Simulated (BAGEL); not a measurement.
**Si2NH6Cl (SMILES N[SiH]([SiH3])Cl): a chain of runs**

Aim: the energy (HF/cc-pVDZ), then the energy (NEVPT2(2,2)/cc-pVDZ) of Si2NH6Cl. 

The results are computed with BAGEL 1.2.2.

1 further run of the same task is left out (set aside as unsound or not needed).

**1. The structure to begin with**

Si2NH6Cl: 10 atoms, total charge 0, spin state singlet. As SMILES, `N[SiH]([SiH3])Cl`. The Si3–H10 distance was set to 1.711 Å, away from the relaxed value.

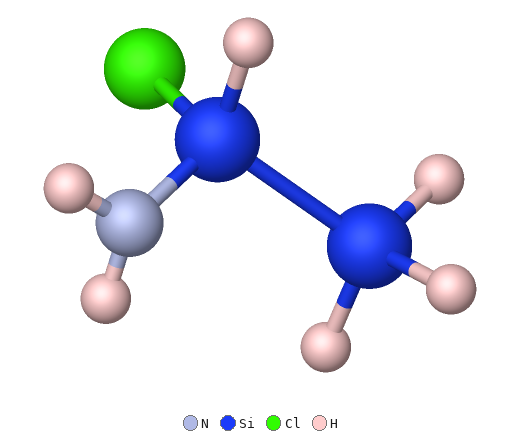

Viewed from a chosen angle; nitrogen light blue, silicon blue, chlorine green, hydrogen pink.

**2. The energy at HF/cc-pVDZ (density fitting with svp-jkfit) (run 1)**

Input file calc.json:

```json
{ "bagel" : [

{
  "title" : "molecule",
  "basis" : "cc-pvdz.json",
  "df_basis" : "svp-jkfit",
  "geometry" : [
    { "atom" : "N", "xyz" : [    -1.30978241,     2.93036618,    -1.02869131 ] },
    { "atom" : "Si", "xyz" : [    -0.53178216,    -0.12343124,    -1.70540224 ] },
    { "atom" : "Si", "xyz" : [     0.91707086,    -2.11747025,     1.95745391 ] },
    { "atom" : "Cl", "xyz" : [    -3.51925019,    -2.31589149,    -3.03520251 ] },
    { "atom" : "H", "xyz" : [    -2.38012328,     3.34024777,     0.49159335 ] },
    { "atom" : "H", "xyz" : [    -1.60684735,     4.18117590,    -2.43445858 ] },
    { "atom" : "H", "xyz" : [     1.31599205,    -0.05615699,    -3.80961228 ] },
    { "atom" : "H", "xyz" : [     1.28405567,    -4.86097464,     1.48785697 ] },
    { "atom" : "H", "xyz" : [    -0.99930040,    -1.78298872,     3.99061025 ] },
    { "atom" : "H", "xyz" : [     3.70934341,    -0.81749552,     2.93928001 ] }
  ]
},

{
  "title" : "hf"
},

{
  "title" : "print",
  "file" : "orbitals.molden",
  "orbitals" : true
}

]}
```

The basis set cc-pVDZ is read from a file made from the Basis Set Exchange's data (not shown).

The run is started by

```
$ BAGEL_NUM_THREADS=1 BAGEL calc.json > calc.out
```

Output:

```text
* using 1 threads per process

  ===============================================================
  ===============================================================

  *** Geometry ***

  { "atom" : "N", "xyz" : [     -1.309782,      2.930366,     -1.028691 ] },
  { "atom" : "Si", "xyz" : [     -0.531782,     -0.123431,     -1.705402 ] },
  { "atom" : "Si", "xyz" : [      0.917071,     -2.117470,      1.957454 ] },
  { "atom" : "Cl", "xyz" : [     -3.519250,     -2.315891,     -3.035203 ] },
  { "atom" : "H", "xyz" : [     -2.380123,      3.340248,      0.491593 ] },
  { "atom" : "H", "xyz" : [     -1.606847,      4.181176,     -2.434459 ] },
  { "atom" : "H", "xyz" : [      1.315992,     -0.056157,     -3.809612 ] },
  { "atom" : "H", "xyz" : [      1.284056,     -4.860975,      1.487857 ] },
  { "atom" : "H", "xyz" : [     -0.999300,     -1.782989,      3.990610 ] },
  { "atom" : "H", "xyz" : [      3.709343,     -0.817496,      2.939280 ] },

  Number of auxiliary basis functions:      569

  Since a DF basis is specified, we compute 2- and 3-index integrals:
    o Being stored without compression. Storage requirement is 0.044 GB

  Number of basis functions:       98
  Number of electrons      :       58

    * METHOD: MOLECULE                             0.39

  *** RHF ***

  === Nuclear Repulsion ===
   273.3754997328

      * DIIS with orbital gradients will be used.

  === RHF iteration (cc-pvdz.json) ===
      0      -1095.17145458          0.01340714           0.14
      1      -1095.32145591          0.00806751           0.15
      2      -1095.37142565          0.00129264           0.12
      3      -1095.37345949          0.00021083           0.11
      4      -1095.37352965          0.00005704           0.11
      5      -1095.37353432          0.00001226           0.11
      6      -1095.37353461          0.00000357           0.11
      7      -1095.37353463          0.00000110           0.11
      8      -1095.37353463          0.00000038           0.12
      9      -1095.37353463          0.00000012           0.12
     10      -1095.37353463          0.00000003           0.12
     11      -1095.37353463          0.00000001           0.16
    * SCF iteration converged.

    * Permanent dipole moment:
           (   -0.039987,    -0.762454,    -0.197799) a.u.

    * METHOD: HF                                   1.77

    * METHOD: PRINT                                0.04

  ===============================================================
```

It took 2.6 s on 1 thread of AMD EPYC 7R43 (Zen 3), shared host; peak memory 0.17 GiB.

**3. A single-point energy at NEVPT2(2,2)/cc-pVDZ (density fitting with svp-jkfit) (run 2)**

Input file input.json:

```json
{ "bagel" : [

{
  "title" : "molecule",
  "basis" : "cc-pvdz.json",
  "df_basis" : "svp-jkfit",
  "geometry" : [
    { "atom" : "N", "xyz" : [    -1.30978241,     2.93036618,    -1.02869131 ] },
    { "atom" : "Si", "xyz" : [    -0.53178216,    -0.12343124,    -1.70540224 ] },
    { "atom" : "Si", "xyz" : [     0.91707086,    -2.11747025,     1.95745391 ] },
    { "atom" : "Cl", "xyz" : [    -3.51925019,    -2.31589149,    -3.03520251 ] },
    { "atom" : "H", "xyz" : [    -2.38012328,     3.34024777,     0.49159335 ] },
    { "atom" : "H", "xyz" : [    -1.60684735,     4.18117590,    -2.43445858 ] },
    { "atom" : "H", "xyz" : [     1.31599205,    -0.05615699,    -3.80961228 ] },
    { "atom" : "H", "xyz" : [     1.28405567,    -4.86097464,     1.48785697 ] },
    { "atom" : "H", "xyz" : [    -0.99930040,    -1.78298872,     3.99061025 ] },
    { "atom" : "H", "xyz" : [     3.70934341,    -0.81749552,     2.93928001 ] }
  ]
},

{ "title" : "hf" },

{ "title" : "nevpt2", "nstate" : 1, "nact" : 2, "nclosed" : 28, "active" : [26, 31], "maxiter" : 200, "natocc" : "true", "ncore" : 16 },

{ "title" : "print", "file" : "orbitals.molden", "orbitals" : "true" }

]}
```

The basis set cc-pVDZ is read from a file made from the Basis Set Exchange's data (not shown).

The run is started by

```
$ BAGEL_NUM_THREADS=1 BAGEL input.json > input.out
```

Output:

```text
* using 1 threads per process

  ===============================================================
  ===============================================================

  *** Geometry ***

  { "atom" : "N", "xyz" : [     -1.309782,      2.930366,     -1.028691 ] },
  { "atom" : "Si", "xyz" : [     -0.531782,     -0.123431,     -1.705402 ] },
  { "atom" : "Si", "xyz" : [      0.917071,     -2.117470,      1.957454 ] },
  { "atom" : "Cl", "xyz" : [     -3.519250,     -2.315891,     -3.035203 ] },
  { "atom" : "H", "xyz" : [     -2.380123,      3.340248,      0.491593 ] },
  { "atom" : "H", "xyz" : [     -1.606847,      4.181176,     -2.434459 ] },
  { "atom" : "H", "xyz" : [      1.315992,     -0.056157,     -3.809612 ] },
  { "atom" : "H", "xyz" : [      1.284056,     -4.860975,      1.487857 ] },
  { "atom" : "H", "xyz" : [     -0.999300,     -1.782989,      3.990610 ] },
  { "atom" : "H", "xyz" : [      3.709343,     -0.817496,      2.939280 ] },

  Number of auxiliary basis functions:      569

  Since a DF basis is specified, we compute 2- and 3-index integrals:
    o Being stored without compression. Storage requirement is 0.044 GB

  Number of basis functions:       98
  Number of electrons      :       58

    * METHOD: MOLECULE                             0.38

  *** RHF ***

  === Nuclear Repulsion ===
   273.3754997328

      * DIIS with orbital gradients will be used.

  === RHF iteration (cc-pvdz.json) ===
      0      -1095.17145458          0.01340714           0.14
      1      -1095.32145591          0.00806751           0.15
      2      -1095.37142565          0.00129264           0.12
      3      -1095.37345949          0.00021083           0.11
      4      -1095.37352965          0.00005704           0.11
      5      -1095.37353432          0.00001226           0.12
      6      -1095.37353461          0.00000357           0.12
      7      -1095.37353463          0.00000110           0.12
      8      -1095.37353463          0.00000038           0.12
      9      -1095.37353463          0.00000012           0.12
     10      -1095.37353463          0.00000003           0.14
     11      -1095.37353463          0.00000001           0.14
    * SCF iteration converged.

    * Permanent dipole moment:
           (   -0.039987,    -0.762454,    -0.197799) a.u.

    * METHOD: HF                                   1.80

    * freezing 16 orbitals
  ---------------------------
      CASSCF calculation
  ---------------------------

    ==== Active orbitals : =====
         Orbital 26
         Orbital 31
    ============================

    * nstate   :      1
    * nclosed  :     28
    * nact     :      2
    * nvirt    :     68
  === CASSCF iteration (cc-pvdz.json) ===

    * Using the second-order algorithm

      0  0     -1095.37413482     1.15e-04      0.03

      1  0     -1095.38735627     8.61e-04      0.48

      2  0     -1095.39094762     1.65e-04      0.58

      3  0     -1095.39107503     4.05e-05      0.56

      4  0     -1095.39107721     1.17e-05      0.59

      5  0     -1095.39107731     3.11e-06      0.60

      6  0     -1095.39107732     7.90e-07      0.62

      7  0     -1095.39107732     1.97e-07      0.58

      8  0     -1095.39107732     4.87e-08      0.57

      9  0     -1095.39107732     1.20e-08      0.50

     10  0     -1095.39107732     2.96e-09      0.45

    * Second-order optimization converged. *

     guess   0:   closed 1.                   open ..

  === FCI iteration ===

      0  0     -1095.37319912     6.85e-02      0.00
      1  0     -1095.39106419     1.46e-03      0.00
      2  0 *   -1095.39107732     3.39e-16      0.00

     * ci vector, state   0, <S^2> = 0.0000
       2.     0.9915943777
       .2    -0.1293854321

  === DF-NEVPT2 calculation ===

    * 3-index integral transformation done
    * assembly done

      NEVPT2 correlation energy:   -0.4893213324      0.22

          (+0)     -0.4586486804
          (+0)'    -0.0040070518
          (+1)     -0.0043027193
          (+1)'    -0.0000000000
          (+2)     -0.0001869865
          (-1)     -0.0139079252
          (-1)'     0.0000000000
          (-2)     -0.0082679691

      NEVPT2 total energy:       -1095.8803986520

    * METHOD: NEVPT2                               6.26

    * METHOD: PRINT                                0.04

  ===============================================================
```

Run time: 9 s. Hardware: 1 thread of AMD EPYC 7R43 (Zen 3), shared host; peak memory 0.17 GiB.

**4. Results**

```
                                quantity           value
         run 1, HF/cc-pVDZ: total energy  -1095.37353 Eh
        run 1, HF/cc-pVDZ: dipole moment          2.00 D
          run 1, HF/cc-pVDZ: HOMO energy       -10.76 eV
          run 1, HF/cc-pVDZ: LUMO energy         3.32 eV
        run 1, HF/cc-pVDZ: HOMO–LUMO gap        14.08 eV
run 2, NEVPT2(2,2)/cc-pVDZ: total energy  -1095.88040 Eh
```
